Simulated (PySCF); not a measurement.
**Excited-state calculation, with input and output: C3H7FOSi**

The run: excited-state calculation of C3H7FOSi. Method and program: TDDFT wB97X-D/def2-SVPD, vertical, gas phase, core orbitals frozen in the response (PySCF 2.14.0).

The geometry comes from this level: GFN2-xTB. It belongs to a series of runs on one base structure; here: wB97X-D/def2-SVPD; 12 states; aux def2-qzvpp-jkfit.

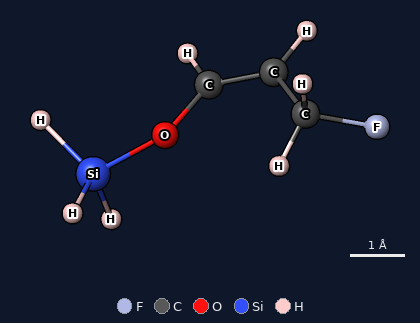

Fig. 1: The structure (ball-and-stick view, seen at a tilt). Bond lengths as drawn: C–C 1.33 to 1.49 Å, C–F 1.38 Å, C–H 1.08 to 1.10 Å, C–O 1.34 Å, H–Si 1.45 to 1.46 Å and O–Si 1.63 Å.

### Input
```
{"job": {"kind": "uv", "xc": "wB97X-D", "basis": "def2-SVPD", "nstates": 12, "ntriplets": 2, "tda": false, "scf": {"aux": "def2-qzvpp-jkfit"}}, "charge": 0, "multiplicity": 1}
F     -2.825785    -1.344501    -0.904557
C     -1.939466    -0.296098    -0.797636
C     -1.368516    -0.229637     0.581401
C     -0.097683     0.058681     0.829364
O      0.780866     0.348244    -0.145827
Si     2.410269     0.396960    -0.180752
H     -1.155198    -0.454550    -1.544112
H     -2.508733     0.610401    -1.041257
H     -2.045603    -0.440968     1.392144
H      0.282836     0.096614     1.843165
H      2.919298     1.245755     0.898555
H      2.586211     0.961194    -1.507616
H      2.957115    -0.951607    -0.024343
```

The first line tells a small driver script what to run in PySCF; the rest is the geometry in Å.

Machine: 1 CPU thread, shared host.

Launched with:
```bash
OMP_NUM_THREADS=1 python <driver script> task.json out
```

### The program's output
```
final grid: 105968 points
cycle   1  E = -582.5847130087  dE =  7.601e-01  |g| = 7.304e-01  |ddm| = 5.073e+00
cycle   2  E = -582.5675048620  dE =  1.721e-02  |g| = 8.465e-01  |ddm| = 1.711e+00
cycle   3  E = -582.6873152709  dE = -1.198e-01  |g| = 6.656e-02  |ddm| = 7.960e-01
cycle   4  E = -582.6880864103  dE = -7.711e-04  |g| = 3.441e-02  |ddm| = 1.512e-01
cycle   5  E = -582.6883682160  dE = -2.818e-04  |g| = 9.389e-03  |ddm| = 7.368e-02
cycle   6  E = -582.6883878148  dE = -1.960e-05  |g| = 2.271e-03  |ddm| = 2.492e-02
cycle   7  E = -582.6883891605  dE = -1.346e-06  |g| = 6.371e-04  |ddm| = 6.046e-03
cycle   8  E = -582.6883893094  dE = -1.489e-07  |g| = 3.149e-04  |ddm| = 3.306e-03
cycle   9  E = -582.6883893359  dE = -2.655e-08  |g| = 7.858e-05  |ddm| = 8.679e-04
cycle  10  E = -582.6883893388  dE = -2.839e-09  |g| = 1.904e-05  |ddm| = 3.733e-04
cycle  11  E = -582.6883893390  dE = -1.828e-10  |g| = 4.384e-06  |ddm| = 9.843e-05
converged SCF energy = -582.6883893390

Static polarisability (au): isotropic 68.911, principal 55.402 62.610 88.722

Singlet excitations
state   eV       nm        f      main configurations
  1   6.3022    196.7   0.01917   H->L 0.92
  2   6.8228    181.7   0.44894   H->L+1 0.91
  3   7.4530    166.4   0.02862   H->L+4 0.50, H->L+3 0.17, H->L+2 0.14
  4   7.6040    163.1   0.03322   H->L+3 0.55, H->L+2 0.30
  5   7.8912    157.1   0.01687   H-1->L 0.43, H-1->L+1 0.34
  6   7.9053    156.8   0.00248   H->L+2 0.39, H->L+4 0.27, H->L+3 0.16
  7   8.0640    153.8   0.01796   H-1->L+1 0.46, H-1->L 0.29, H-3->L 0.12
  8   8.1930    151.3   0.00972   H->L+5 0.82
  9   8.3847    147.9   0.01522   H->L+6 0.77
 10   8.4933    146.0   0.01694   H-4->L 0.39, H-2->L 0.32, H->L+7 0.10
 11   8.6655    143.1   0.01480   H->L+7 0.72
 12   8.9857    138.0   0.00081   H-3->L+1 0.67, H-5->L+1 0.13

Triplet excitations (Tamm-Dancoff, eV): 4.3354 6.2383
```

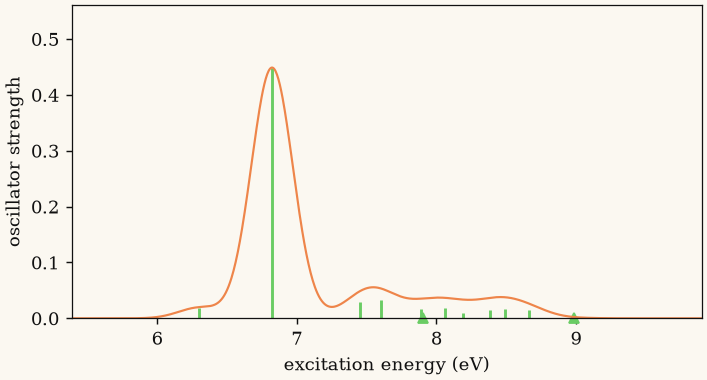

Fig. 2: Computed excitations as sticks (degenerate states added up, dark ones marked on the axis), with a Gaussian envelope of 0.35 eV full width at half maximum, scaled to the tallest. Of the 12 states the lowest lies at 6.30 eV (f = 0.019); the strongest line is at 6.82 eV, or 182 nm (f = 0.449).

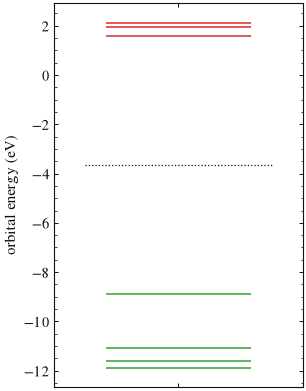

Fig. 3: Orbital energies near the frontier; the dotted line parts filled from empty levels, and levels within 0.02 eV of each other stand side by side. Highest filled −8.89 eV, lowest empty 1.57 eV, 10.46 eV apart.

### Results in brief

```json
{"quantity": "outcome", "value": "converged"}
{"quantity": "total energy", "value": "−582.688389 hartree"}
{"quantity": "HOMO", "value": "−8.89 eV"}
{"quantity": "LUMO", "value": "1.57 eV"}
{"quantity": "dipole moment", "value": "2.78 D"}
{"quantity": "mean polarisability", "value": "68.91 a.u."}
{"quantity": "lowest singlet excitation", "value": "6.30 eV"}
{"quantity": "wall time", "value": "46 s"}
{"quantity": "peak memory", "value": "0.79 GiB"}
```

Settings chosen away from the usual ones: wB97X-D/def2-SVPD; 12 states; aux def2-qzvpp-jkfit.

Hardware: one thread of Arm Neoverse N1. The machine was shared with other jobs.
